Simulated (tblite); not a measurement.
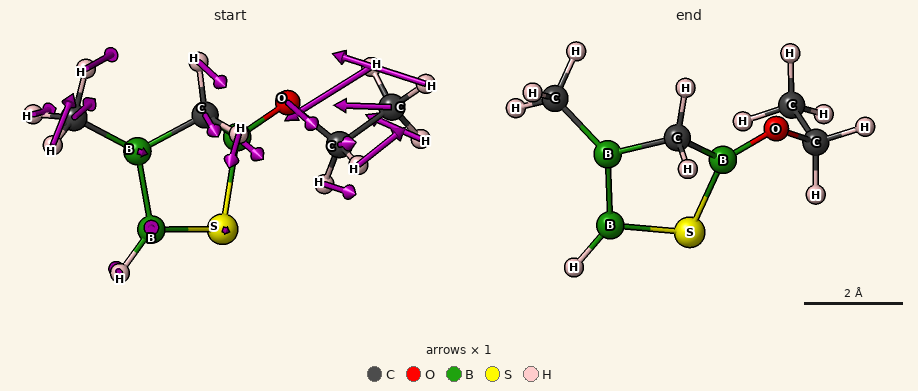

The structure of C₄H₁₁B₃OS before (left) and after (right) a relaxation, at one scale. The purple arrows give the displacements, at their true length.

A ball-and-stick model, seen at a tilt.

Computed with GFN2-xTB geometry optimisation, gas phase in tblite. 

> Describe what moved and what it gained.

The largest moves after the best rigid fit, 2.13 Å, are those of H atoms. Largest moves by element: H 2.13 Å, O 1.48 Å, C 1.22 Å, B 1.14 Å, S 0.18 Å. Near-neighbour distances that change, for instance: B–O 1.444 → 1.319 Å, B–S 1.893 → 1.784 Å, B–S 1.915 → 1.868 Å, C–H 1.133 → 1.088 Å. Among the angles between lasting bonds that change: C–O–B 110.2° → 126.5°, S–B–H 130.1° → 116.0°, B–B–H 125.8° → 137.0°. Among other motions, torsion angles change about C–O by about 95°, C–C by about 30°. Over 213 geometry steps the energy falls by 141.7 kJ/mol. The run took 2.9 s on 1 thread of Arm Neoverse N1, with other jobs on the host.
